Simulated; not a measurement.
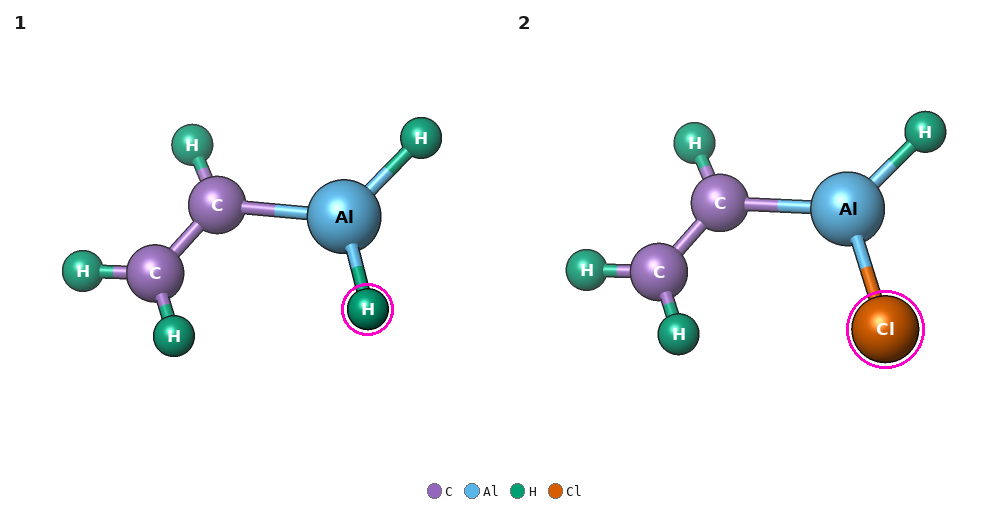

2 molecules with one skeleton, seen from the same side and at one scale; the atom that differs is circled. Charge 0, singlet. Computed geometries: PBE0-D4/def2-TZVP optimisations, one conformation each. Properties computed with an electronic-structure code.

One atom differs, called X below: H in panel 1, Cl in panel 2. Their formulas are C2H5Al (`C=[CH][AlH2]`), C2H4AlCl (`C=[CH][AlH][Cl]`).

Question: In which is the length of X–Al larger (PBE0-D4/def2-TZVP)?

Answer: In panel 2 (X = Cl).

Question: In which is the dipole moment larger (ωB97M-V/def2-TZVPP)?

Answer: In panel 2 (X = Cl).

Give the values. With PBE0-D4/def2-TZVP: length of X–Al (Å), angle H–Al–X (°). With ωB97M-V/def2-TZVPP: dipole moment (D), HOMO energy (Kohn–Sham orbital) (eV), HOMO–LUMO gap (eV).

| quantity | 1 (H) | 2 (Cl) | 2 − 1 |
| --- | --- | --- | --- |
| length of X–Al (Å) | 1.588 | 2.104 | +0.516 |
| angle H–Al–X (°) | 121.2 | 117.6 | −3.6 |
| dipole moment (D) | 0.84 | 1.78 | +0.94 |
| HOMO energy (Kohn–Sham orbital) (eV) | −10.32 | −10.49 | −0.17 |
| HOMO–LUMO gap (eV) | 10.38 | 10.59 | +0.21 |

Wall times with 8 atoms in the input: wB97M-V/def2-TZVPP single point (2 runs), 12 to 13 s each; PBE0-D4/def2-TZVP relaxation (2 runs), 22 to 25 s each. They ran on 2 threads (processor not recorded). Each time covers all that its run computed. The program was a development build.
